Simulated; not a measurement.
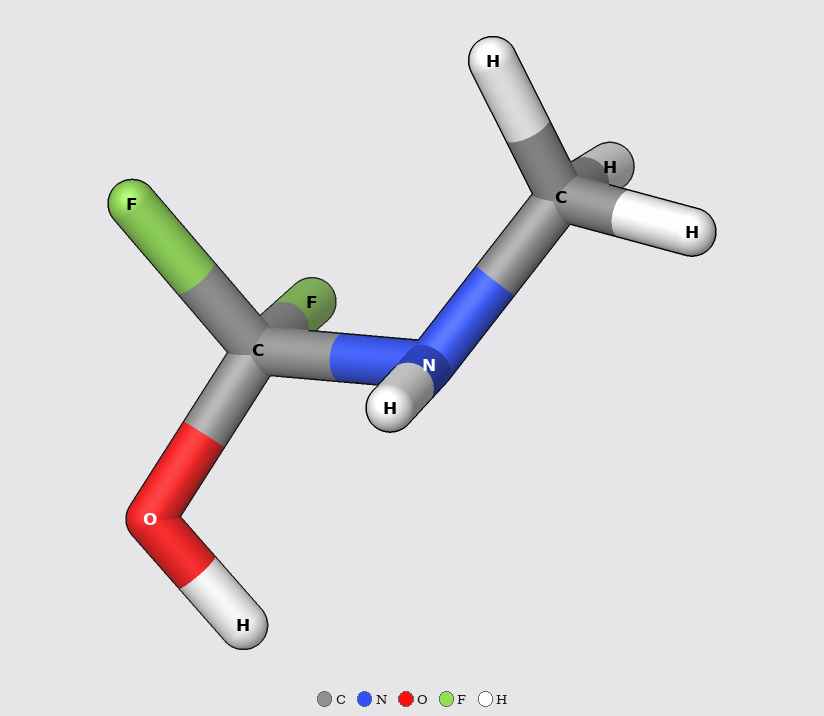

Computed geometry: PBE-D4/def2-SVP optimisation. No frequency run is at hand to confirm it as a minimum. Method: RKS PBE-D4/def2-SVP.

What does the calculation give?

The species is C2H5F2NO (`CNC(O)(F)F`).
- dipole moment: 2.85 D
- dispersion correction: −17.8 kJ/mol

A run of the calculation behind this (11 atoms in its input) took 16 s of wall time on 4 threads of Arm Neoverse V1. The host was shared with other jobs. The program was a development build.
